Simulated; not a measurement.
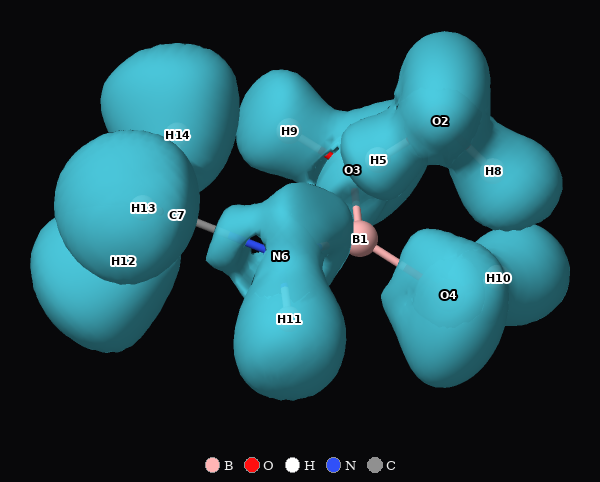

The picture shows: CH₆BNO₂···H₂O. Isosurface of the electron localisation function at 0.75 (cyan), seen from one side. Only the valence region is drawn (cores and ρ < 0.01 e/Å³ removed).

The calculation used an electronic-structure code, RKS PBE0-D4/def2-SVP.

```yaml
atoms:
  - { symbol: B, position_ang: [-0.6702, -0.6887, -0.1017] }
  - { symbol: O, position_ang: [-0.1434, 0.7338, 2.3904] }
  - { symbol: O, position_ang: [-0.0186, -1.8846, 0.0130] }
  - { symbol: O, position_ang: [-1.9815, -0.6118, 0.2914] }
  - { symbol: H, position_ang: [0.0341, 0.9383, 1.4599] }
  - { symbol: N, position_ang: [-0.0707, 0.5073, -0.6018] }
  - { symbol: C, position_ang: [1.2247, 0.6067, -1.2219] }
  - { symbol: H, position_ang: [-1.0893, 0.5506, 2.3666] }
  - { symbol: H, position_ang: [0.9042, -1.8571, -0.2503] }
  - { symbol: H, position_ang: [-2.2859, -1.4624, 0.6231] }
  - { symbol: H, position_ang: [-0.7117, 1.2596, -0.8260] }
  - { symbol: H, position_ang: [1.2230, 0.3624, -2.3010] }
  - { symbol: H, position_ang: [1.6449, 1.6186, -1.1112] }
  - { symbol: H, position_ang: [1.9403, -0.0726, -0.7305] }
```

> Where are the electrons localised?

The surface consists of four regions around hydrogen nuclei and three joined regions spread over several atoms (H, O), in which their bonds and any lone pairs are merged.

Values along some short contacts:
N6···H5 (2.11 Å): the ELF dips to about 0.10 between them: a closed-shell contact with the geometry of a hydrogen bond. B–O (1.37 Å): the ELF peaks at about 0.90 between the atoms: a shared but strongly polarised pair.

Timing: the PBE0-D4/def2-SVP relaxation behind this (14 atoms in its input) took 47 s of wall time on 4 threads of Arm Neoverse N1, with a peak memory of 0.31 GiB. Launch command: `dft run input.yaml --threads 4 --pin off --max-ram 5120MiB --backend cpu --events-out ev --progress --plain --runs-dir out`. The host was shared with other jobs. The program was a development build.
